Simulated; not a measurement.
# Molecular dynamics, with input and output: C₂H₇Al (part 1 of 4)

- system: C₂H₇Al
- method: RHF/def2-TZVP

It belongs to a series of runs on one base structure; here: dynamics from the highest image of the converged band. Figures and captions count atoms from 1; the log counts them from 0 in places.

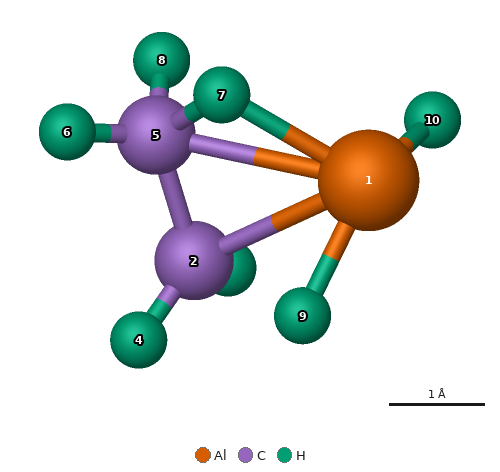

Fig. 1: The starting structure (ball-and-stick view, seen at a tilt; atoms are numbered from 1 in the order of the input). Sticks mark near contacts.

**Input**
```yaml
crystal:
  periodic: [false, false, false]
  atoms:
    - { symbol: Al, position_ang: [0.94021, 0.489335, -0.235465] }
    - { symbol: C, position_ang: [1.206154, -0.154239, 1.982978] }
    - { symbol: H, position_ang: [0.23256, -0.516327, 2.252975] }
    - { symbol: H, position_ang: [2.018304, -0.75579, 2.33974] }
    - { symbol: C, position_ang: [1.405986, 1.291624, 1.962984] }
    - { symbol: H, position_ang: [2.314076, 1.639311, 2.432571] }
    - { symbol: H, position_ang: [1.654158, 1.732433, 0.858161] }
    - { symbol: H, position_ang: [0.55151, 1.874275, 2.267436] }
    - { symbol: H, position_ang: [1.807292, -0.693428, 0.374785] }
    - { symbol: H, position_ang: [-0.625049, 0.682805, -0.128167] }
basis:
  gaussian: { orbitals: def2-TZVP }
hamiltonian:
  xc: hf
md:
  timestep: 0.5
  n_steps: 200
  ensemble: nve
  temperature: 100.0
  initial_velocities: maxwell_boltzmann
  seed: 11573
```

Command:
```bash
dft run input.yaml --threads 4 --pin off --max-ram 5120MiB --backend cpu --events-out ev --progress --plain --runs-dir out
```

**What the program printed**
```
Engine: dft, aarch64-unknown-linux-gnu
Functional definition: HF
  exchange = exact_x
  correlation = 0
1091 factors; their error is unknown
mean field evaluation 1: about -8747.6924 eV, gradient 3.4e1 eV
mean field evaluation 2: about -8749.8197 eV, gradient 2.4e1 eV
mean field evaluation 4: about -8751.3979 eV, gradient 9.0e-1 eV
mean field evaluation 8: about -8751.4039 eV, gradient 5.3e-2 eV
mean field -8751.48780304 eV, -321.6112447903 hartree, gradient 1.0e-5 eV, S^2 0.000000; 0 other end points of the search recorded, 0 dependent functions left out
the calculation of the forces begins
reference -8751.48780304 eV, -321.6112447903 hartree; 16, 16 occupied and 125, 125 virtual orbitals, 1091 factors
md step     0: t =     0.00 fs  T =   100.0 K  F+E_penalty+E_count = -8751.48780304 eV  E_kin = 0.103408 eV  conserved = -8751.38439504 eV  (38 SCF iters)
these checks for a lower state are left out or cut short: starts, cluster_reference, orbital_swaps, neighbouring_geometries, increment
1091 factors; their error is unknown
mean field evaluation 16: about -8751.4005 eV, gradient 6.7e-1 eV
mean field -8751.48539149 eV, -321.6111561675 hartree, gradient 1.6e-5 eV, S^2 0.000000; 0 other end points of the search recorded, 0 dependent functions left out
the calculation of the forces begins
reference -8751.48539149 eV, -321.6111561675 hartree; 16, 16 occupied and 125, 125 virtual orbitals, 1091 factors
md step     1: t =     0.50 fs  T =    97.7 K  F+E_penalty+E_count = -8751.48539149 eV  E_kin = 0.101051 eV  conserved = -8751.38434077 eV  (34 SCF iters)
[... from here on the SCF iterations and repeated set-up lines of each step are left out, up to the last step ...]
md step     2: t =     1.00 fs  T =    91.4 K  F+E_penalty+E_count = -8751.47875004 eV  E_kin = 0.094525 eV  conserved = -8751.38422461 eV  (34 SCF iters)
md step     3: t =     1.50 fs  T =    82.8 K  F+E_penalty+E_count = -8751.46966519 eV  E_kin = 0.085577 eV  conserved = -8751.38408831 eV  (34 SCF iters)
md step     4: t =     2.00 fs  T =    73.8 K  F+E_penalty+E_count = -8751.46026784 eV  E_kin = 0.076297 eV  conserved = -8751.38397130 eV  (34 SCF iters)
md step     5: t =     2.50 fs  T =    66.2 K  F+E_penalty+E_count = -8751.45240350 eV  E_kin = 0.068501 eV  conserved = -8751.38390214 eV  (34 SCF iters)
md step     6: t =     3.00 fs  T =    61.2 K  F+E_penalty+E_count = -8751.44716892 eV  E_kin = 0.063274 eV  conserved = -8751.38389472 eV  (33 SCF iters)
md step     7: t =     3.50 fs  T =    58.7 K  F+E_penalty+E_count = -8751.44468628 eV  E_kin = 0.060739 eV  conserved = -8751.38394694 eV  (34 SCF iters)
md step     8: t =     4.00 fs  T =    58.1 K  F+E_penalty+E_count = -8751.44414004 eV  E_kin = 0.060099 eV  conserved = -8751.38404059 eV  (34 SCF iters)
md step     9: t =     4.50 fs  T =    58.0 K  F+E_penalty+E_count = -8751.44407502 eV  E_kin = 0.059932 eV  conserved = -8751.38414336 eV  (34 SCF iters)
md step    10: t =     5.00 fs  T =    56.8 K  F+E_penalty+E_count = -8751.44291608 eV  E_kin = 0.058701 eV  conserved = -8751.38421502 eV  (34 SCF iters)
md step    11: t =     5.50 fs  T =    53.6 K  F+E_penalty+E_count = -8751.43959919 eV  E_kin = 0.055379 eV  conserved = -8751.38422043 eV  (34 SCF iters)
md step    12: t =     6.00 fs  T =    48.3 K  F+E_penalty+E_count = -8751.43410557 eV  E_kin = 0.049958 eV  conserved = -8751.38414709 eV  (34 SCF iters)
md step    13: t =     6.50 fs  T =    42.2 K  F+E_penalty+E_count = -8751.42762879 eV  E_kin = 0.043609 eV  conserved = -8751.38401934 eV  (34 SCF iters)
md step    14: t =     7.00 fs  T =    37.0 K  F+E_penalty+E_count = -8751.42217609 eV  E_kin = 0.038281 eV  conserved = -8751.38389504 eV  (35 SCF iters)
md step    15: t =     7.50 fs  T =    34.7 K  F+E_penalty+E_count = -8751.41967184 eV  E_kin = 0.035833 eV  conserved = -8751.38383874 eV  (35 SCF iters)
md step    16: t =     8.00 fs  T =    35.9 K  F+E_penalty+E_count = -8751.42097765 eV  E_kin = 0.037094 eV  conserved = -8751.38388353 eV  (35 SCF iters)
md step    17: t =     8.50 fs  T =    40.0 K  F+E_penalty+E_count = -8751.42539528 eV  E_kin = 0.041386 eV  conserved = -8751.38400922 eV  (34 SCF iters)
md step    18: t =     9.00 fs  T =    45.3 K  F+E_penalty+E_count = -8751.43097111 eV  E_kin = 0.046816 eV  conserved = -8751.38415494 eV  (34 SCF iters)
md step    19: t =     9.50 fs  T =    49.5 K  F+E_penalty+E_count = -8751.43541876 eV  E_kin = 0.051163 eV  conserved = -8751.38425567 eV  (34 SCF iters)
md step    20: t =    10.00 fs  T =    51.1 K  F+E_penalty+E_count = -8751.43712077 eV  E_kin = 0.052846 eV  conserved = -8751.38427450 eV  (34 SCF iters)
md step    21: t =    10.50 fs  T =    49.8 K  F+E_penalty+E_count = -8751.43571442 eV  E_kin = 0.051501 eV  conserved = -8751.38421370 eV  (34 SCF iters)
md step    22: t =    11.00 fs  T =    46.4 K  F+E_penalty+E_count = -8751.43208584 eV  E_kin = 0.047982 eV  conserved = -8751.38410392 eV  (61 SCF iters)
md step    23: t =    11.50 fs  T =    42.5 K  F+E_penalty+E_count = -8751.42791186 eV  E_kin = 0.043925 eV  conserved = -8751.38398641 eV  (34 SCF iters)
md step    24: t =    12.00 fs  T =    39.8 K  F+E_penalty+E_count = -8751.42501772 eV  E_kin = 0.041119 eV  conserved = -8751.38389822 eV  (34 SCF iters)
md step    25: t =    12.50 fs  T =    39.6 K  F+E_penalty+E_count = -8751.42478560 eV  E_kin = 0.040922 eV  conserved = -8751.38386405 eV  (34 SCF iters)
md step    26: t =    13.00 fs  T =    42.4 K  F+E_penalty+E_count = -8751.42775317 eV  E_kin = 0.043860 eV  conserved = -8751.38389322 eV  (34 SCF iters)
md step    27: t =    13.50 fs  T =    47.8 K  F+E_penalty+E_count = -8751.43345975 eV  E_kin = 0.049480 eV  conserved = -8751.38397926 eV  (34 SCF iters)
md step    28: t =    14.00 fs  T =    54.6 K  F+E_penalty+E_count = -8751.44055199 eV  E_kin = 0.056451 eV  conserved = -8751.38410054 eV  (34 SCF iters)
md step    29: t =    14.50 fs  T =    60.8 K  F+E_penalty+E_count = -8751.44713614 eV  E_kin = 0.062913 eV  conserved = -8751.38422267 eV  (34 SCF iters)
md step    30: t =    15.00 fs  T =    64.8 K  F+E_penalty+E_count = -8751.45132943 eV  E_kin = 0.067024 eV  conserved = -8751.38430513 eV  (34 SCF iters)
md step    31: t =    15.50 fs  T =    65.4 K  F+E_penalty+E_count = -8751.45189620 eV  E_kin = 0.067582 eV  conserved = -8751.38431383 eV  (34 SCF iters)
md step    32: t =    16.00 fs  T =    62.4 K  F+E_penalty+E_count = -8751.44876445 eV  E_kin = 0.064526 eV  conserved = -8751.38423825 eV  (34 SCF iters)
md step    33: t =    16.50 fs  T =    57.1 K  F+E_penalty+E_count = -8751.44316363 eV  E_kin = 0.059059 eV  conserved = -8751.38410419 eV  (34 SCF iters)
md step    34: t =    17.00 fs  T =    51.5 K  F+E_penalty+E_count = -8751.43720306 eV  E_kin = 0.053233 eV  conserved = -8751.38396982 eV  (34 SCF iters)
md step    35: t =    17.50 fs  T =    47.5 K  F+E_penalty+E_count = -8751.43297163 eV  E_kin = 0.049073 eV  conserved = -8751.38389863 eV  (34 SCF iters)
md step    36: t =    18.00 fs  T =    46.1 K  F+E_penalty+E_count = -8751.43157285 eV  E_kin = 0.047650 eV  conserved = -8751.38392277 eV  (35 SCF iters)
md step    37: t =    18.50 fs  T =    47.0 K  F+E_penalty+E_count = -8751.43264105 eV  E_kin = 0.048618 eV  conserved = -8751.38402278 eV  (35 SCF iters)
md step    38: t =    19.00 fs  T =    48.8 K  F+E_penalty+E_count = -8751.43463388 eV  E_kin = 0.050493 eV  conserved = -8751.38414072 eV  (34 SCF iters)
md step    39: t =    19.50 fs  T =    49.8 K  F+E_penalty+E_count = -8751.43570919 eV  E_kin = 0.051493 eV  conserved = -8751.38421573 eV  (34 SCF iters)
md step    40: t =    20.00 fs  T =    48.8 K  F+E_penalty+E_count = -8751.43466157 eV  E_kin = 0.050447 eV  conserved = -8751.38421491 eV  (34 SCF iters)
md step    41: t =    20.50 fs  T =    45.7 K  F+E_penalty+E_count = -8751.43144836 eV  E_kin = 0.047306 eV  conserved = -8751.38414238 eV  (34 SCF iters)
md step    42: t =    21.00 fs  T =    41.7 K  F+E_penalty+E_count = -8751.42715175 eV  E_kin = 0.043123 eV  conserved = -8751.38402852 eV  (34 SCF iters)
md step    43: t =    21.50 fs  T =    38.3 K  F+E_penalty+E_count = -8751.42352344 eV  E_kin = 0.039611 eV  conserved = -8751.38391237 eV  (35 SCF iters)
md step    44: t =    22.00 fs  T =    37.3 K  F+E_penalty+E_count = -8751.42237646 eV  E_kin = 0.038549 eV  conserved = -8751.38382748 eV  (35 SCF iters)
md step    45: t =    22.50 fs  T =    39.9 K  F+E_penalty+E_count = -8751.42504845 eV  E_kin = 0.041254 eV  conserved = -8751.38379464 eV  (35 SCF iters)
md step    46: t =    23.00 fs  T =    46.7 K  F+E_penalty+E_count = -8751.43206202 eV  E_kin = 0.048242 eV  conserved = -8751.38381965 eV  (35 SCF iters)
md step    47: t =    23.50 fs  T =    57.2 K  F+E_penalty+E_count = -8751.44302712 eV  E_kin = 0.059134 eV  conserved = -8751.38389351 eV  (34 SCF iters)
md step    48: t =    24.00 fs  T =    70.4 K  F+E_penalty+E_count = -8751.45678828 eV  E_kin = 0.072795 eV  conserved = -8751.38399325 eV  (34 SCF iters)
md step    49: t =    24.50 fs  T =    84.8 K  F+E_penalty+E_count = -8751.47179919 eV  E_kin = 0.087715 eV  conserved = -8751.38408441 eV  (34 SCF iters)
md step    50: t =    25.00 fs  T =    99.2 K  F+E_penalty+E_count = -8751.48667690 eV  E_kin = 0.102549 eV  conserved = -8751.38412758 eV  (34 SCF iters)
md step    51: t =    25.50 fs  T =   112.9 K  F+E_penalty+E_count = -8751.50082328 eV  E_kin = 0.116733 eV  conserved = -8751.38409062 eV  (34 SCF iters)
md step    52: t =    26.00 fs  T =   126.6 K  F+E_penalty+E_count = -8751.51491400 eV  E_kin = 0.130948 eV  conserved = -8751.38396567 eV  (34 SCF iters)
md step    53: t =    26.50 fs  T =   142.4 K  F+E_penalty+E_count = -8751.53099960 eV  E_kin = 0.147219 eV  conserved = -8751.38378097 eV  (33 SCF iters)
md step    54: t =    27.00 fs  T =   162.9 K  F+E_penalty+E_count = -8751.55204668 eV  E_kin = 0.168449 eV  conserved = -8751.38359752 eV  (34 SCF iters)
md step    55: t =    27.50 fs  T =   191.0 K  F+E_penalty+E_count = -8751.58100078 eV  E_kin = 0.197520 eV  conserved = -8751.38348127 eV  (34 SCF iters)
md step    56: t =    28.00 fs  T =   228.5 K  F+E_penalty+E_count = -8751.61978654 eV  E_kin = 0.236319 eV  conserved = -8751.38346731 eV  (33 SCF iters)
md step    57: t =    28.50 fs  T =   275.8 K  F+E_penalty+E_count = -8751.66877991 eV  E_kin = 0.285239 eV  conserved = -8751.38354065 eV  (33 SCF iters)
md step    58: t =    29.00 fs  T =   332.1 K  F+E_penalty+E_count = -8751.72703512 eV  E_kin = 0.343386 eV  conserved = -8751.38364943 eV  (60 SCF iters)
md step    59: t =    29.50 fs  T =   395.8 K  F+E_penalty+E_count = -8751.79307147 eV  E_kin = 0.409332 eV  conserved = -8751.38373960 eV  (32 SCF iters)
md step    60: t =    30.00 fs  T =   466.0 K  F+E_penalty+E_count = -8751.86570905 eV  E_kin = 0.481925 eV  conserved = -8751.38378422 eV  (33 SCF iters)
md step    61: t =    30.50 fs  T =   542.2 K  F+E_penalty+E_count = -8751.94450764 eV  E_kin = 0.560717 eV  conserved = -8751.38379050 eV  (33 SCF iters)
md step    62: t =    31.00 fs  T =   624.6 K  F+E_penalty+E_count = -8752.02968132 eV  E_kin = 0.645893 eV  conserved = -8751.38378839 eV  (32 SCF iters)
md step    63: t =    31.50 fs  T =   713.5 K  F+E_penalty+E_count = -8752.12164788 eV  E_kin = 0.737835 eV  conserved = -8751.38381292 eV  (31 SCF iters)
md step    64: t =    32.00 fs  T =   809.0 K  F+E_penalty+E_count = -8752.22047617 eV  E_kin = 0.836585 eV  conserved = -8751.38389124 eV  (30 SCF iters)
md step    65: t =    32.50 fs  T =   910.4 K  F+E_penalty+E_count = -8752.32544037 eV  E_kin = 0.941404 eV  conserved = -8751.38403655 eV  (30 SCF iters)
md step    66: t =    33.00 fs  T =  1015.9 K  F+E_penalty+E_count = -8752.43478708 eV  E_kin = 1.050540 eV  conserved = -8751.38424725 eV  (32 SCF iters)
md step    67: t =    33.50 fs  T =  1123.0 K  F+E_penalty+E_count = -8752.54574123 eV  E_kin = 1.161233 eV  conserved = -8751.38450787 eV  (31 SCF iters)
md step    68: t =    34.00 fs  T =  1228.1 K  F+E_penalty+E_count = -8752.65474131 eV  E_kin = 1.269951 eV  conserved = -8751.38479048 eV  (31 SCF iters)
md step    69: t =    34.50 fs  T =  1327.6 K  F+E_penalty+E_count = -8752.75787923 eV  E_kin = 1.372822 eV  conserved = -8751.38505730 eV  (31 SCF iters)
md step    70: t =    35.00 fs  T =  1417.9 K  F+E_penalty+E_count = -8752.85149290 eV  E_kin = 1.466225 eV  conserved = -8751.38526754 eV  (31 SCF iters)
md step    71: t =    35.50 fs  T =  1496.4 K  F+E_penalty+E_count = -8752.93279639 eV  E_kin = 1.547407 eV  conserved = -8751.38538963 eV  (31 SCF iters)
md step    72: t =    36.00 fs  T =  1561.7 K  F+E_penalty+E_count = -8753.00035262 eV  E_kin = 1.614936 eV  conserved = -8751.38541647 eV  (31 SCF iters)
md step    73: t =    36.50 fs  T =  1613.8 K  F+E_penalty+E_count = -8753.05415659 eV  E_kin = 1.668781 eV  conserved = -8751.38537561 eV  (31 SCF iters)
md step    74: t =    37.00 fs  T =  1653.5 K  F+E_penalty+E_count = -8753.09519337 eV  E_kin = 1.709872 eV  conserved = -8751.38532182 eV  (32 SCF iters)
md step    75: t =    37.50 fs  T =  1682.0 K  F+E_penalty+E_count = -8753.12459686 eV  E_kin = 1.739287 eV  conserved = -8751.38530997 eV  (31 SCF iters)
md step    76: t =    38.00 fs  T =  1699.5 K  F+E_penalty+E_count = -8753.14282322 eV  E_kin = 1.757461 eV  conserved = -8751.38536215 eV  (31 SCF iters)
md step    77: t =    38.50 fs  T =  1705.7 K  F+E_penalty+E_count = -8753.14932301 eV  E_kin = 1.763869 eV  conserved = -8751.38545389 eV  (31 SCF iters)
md step    78: t =    39.00 fs  T =  1699.5 K  F+E_penalty+E_count = -8753.14291233 eV  E_kin = 1.757381 eV  conserved = -8751.38553091 eV  (31 SCF iters)
md step    79: t =    39.50 fs  T =  1679.8 K  F+E_penalty+E_count = -8753.12259700 eV  E_kin = 1.737054 eV  conserved = -8751.38554271 eV  (31 SCF iters)
md step    80: t =    40.00 fs  T =  1646.8 K  F+E_penalty+E_count = -8753.08835046 eV  E_kin = 1.702882 eV  conserved = -8751.38546848 eV  (31 SCF iters)
md step    81: t =    40.50 fs  T =  1601.6 K  F+E_penalty+E_count = -8753.04145361 eV  E_kin = 1.656133 eV  conserved = -8751.38532107 eV  (31 SCF iters)
md step    82: t =    41.00 fs  T =  1546.5 K  F+E_penalty+E_count = -8752.98431923 eV  E_kin = 1.599185 eV  conserved = -8751.38513403 eV  (31 SCF iters)
md step    83: t =    41.50 fs  T =  1484.4 K  F+E_penalty+E_count = -8752.91998173 eV  E_kin = 1.535036 eV  conserved = -8751.38494530 eV  (31 SCF iters)
md step    84: t =    42.00 fs  T =  1418.4 K  F+E_penalty+E_count = -8752.85150377 eV  E_kin = 1.466718 eV  conserved = -8751.38478531 eV  (31 SCF iters)
md step    85: t =    42.50 fs  T =  1350.8 K  F+E_penalty+E_count = -8752.78148616 eV  E_kin = 1.396814 eV  conserved = -8751.38467263 eV  (31 SCF iters)
md step    86: t =    43.00 fs  T =  1283.4 K  F+E_penalty+E_count = -8752.71176276 eV  E_kin = 1.327149 eV  conserved = -8751.38461366 eV  (31 SCF iters)
md step    87: t =    43.50 fs  T =  1217.2 K  F+E_penalty+E_count = -8752.64329548 eV  E_kin = 1.258692 eV  conserved = -8751.38460318 eV  (31 SCF iters)
md step    88: t =    44.00 fs  T =  1152.4 K  F+E_penalty+E_count = -8752.57626303 eV  E_kin = 1.191638 eV  conserved = -8751.38462491 eV  (31 SCF iters)
md step    89: t =    44.50 fs  T =  1088.6 K  F+E_penalty+E_count = -8752.51033226 eV  E_kin = 1.125679 eV  conserved = -8751.38465282 eV  (31 SCF iters)
md step    90: t =    45.00 fs  T =  1025.5 K  F+E_penalty+E_count = -8752.44507923 eV  E_kin = 1.060423 eV  conserved = -8751.38465661 eV  (31 SCF iters)
md step    91: t =    45.50 fs  T =   963.0 K  F+E_penalty+E_count = -8752.38046641 eV  E_kin = 0.995854 eV  conserved = -8751.38461240 eV  (31 SCF iters)
md step    92: t =    46.00 fs  T =   901.9 K  F+E_penalty+E_count = -8752.31720480 eV  E_kin = 0.932688 eV  conserved = -8751.38451663 eV  (31 SCF iters)
md step    93: t =    46.50 fs  T =   843.6 K  F+E_penalty+E_count = -8752.25679461 eV  E_kin = 0.872400 eV  conserved = -8751.38439432 eV  (31 SCF iters)
md step    94: t =    47.00 fs  T =   789.9 K  F+E_penalty+E_count = -8752.20113044 eV  E_kin = 0.816838 eV  conserved = -8751.38429202 eV  (31 SCF iters)
md step    95: t =    47.50 fs  T =   742.2 K  F+E_penalty+E_count = -8752.15179368 eV  E_kin = 0.767541 eV  conserved = -8751.38425291 eV  (31 SCF iters)
md step    96: t =    48.00 fs  T =   701.2 K  F+E_penalty+E_count = -8752.10941252 eV  E_kin = 0.725125 eV  conserved = -8751.38428727 eV  (31 SCF iters)
md step    97: t =    48.50 fs  T =   666.4 K  F+E_penalty+E_count = -8752.07352194 eV  E_kin = 0.689161 eV  conserved = -8751.38436111 eV  (56 SCF iters)
md step    98: t =    49.00 fs  T =   637.0 K  F+E_penalty+E_count = -8752.04308840 eV  E_kin = 0.658676 eV  conserved = -8751.38441244 eV  (31 SCF iters)
md step    99: t =    49.50 fs  T =   612.2 K  F+E_penalty+E_count = -8752.01745378 eV  E_kin = 0.633070 eV  conserved = -8751.38438403 eV  (31 SCF iters)
md step   100: t =    50.00 fs  T =   592.8 K  F+E_penalty+E_count = -8751.99721453 eV  E_kin = 0.612966 eV  conserved = -8751.38424893 eV  (31 SCF iters)
md step   101: t =    50.50 fs  T =   580.8 K  F+E_penalty+E_count = -8751.98463985 eV  E_kin = 0.600622 eV  conserved = -8751.38401807 eV  (31 SCF iters)
md step   102: t =    51.00 fs  T =   580.0 K  F+E_penalty+E_count = -8751.98350064 eV  E_kin = 0.599768 eV  conserved = -8751.38373297 eV  (30 SCF iters)
md step   103: t =    51.50 fs  T =   594.7 K  F+E_penalty+E_count = -8751.99840871 eV  E_kin = 0.614955 eV  conserved = -8751.38345418 eV  (30 SCF iters)
md step   104: t =    52.00 fs  T =   629.2 K  F+E_penalty+E_count = -8752.03384972 eV  E_kin = 0.650600 eV  conserved = -8751.38325019 eV  (31 SCF iters)
md step   105: t =    52.50 fs  T =   686.5 K  F+E_penalty+E_count = -8752.09309659 eV  E_kin = 0.709911 eV  conserved = -8751.38318584 eV  (30 SCF iters)
md step   106: t =    53.00 fs  T =   767.7 K  F+E_penalty+E_count = -8752.17719981 eV  E_kin = 0.793892 eV  conserved = -8751.38330763 eV  (31 SCF iters)
md step   107: t =    53.50 fs  T =   871.0 K  F+E_penalty+E_count = -8752.28428889 eV  E_kin = 0.900662 eV  conserved = -8751.38362729 eV  (31 SCF iters)
md step   108: t =    54.00 fs  T =   991.5 K  F+E_penalty+E_count = -8752.40942747 eV  E_kin = 1.025316 eV  conserved = -8751.38411135 eV  (31 SCF iters)
```

Time and hardware: the run behind this (10 atoms in its input) took 1.7 min of wall time on 4 threads of Arm Neoverse V2, with a peak memory of 0.28 GiB. The host was shared with other jobs. The program was a development build.
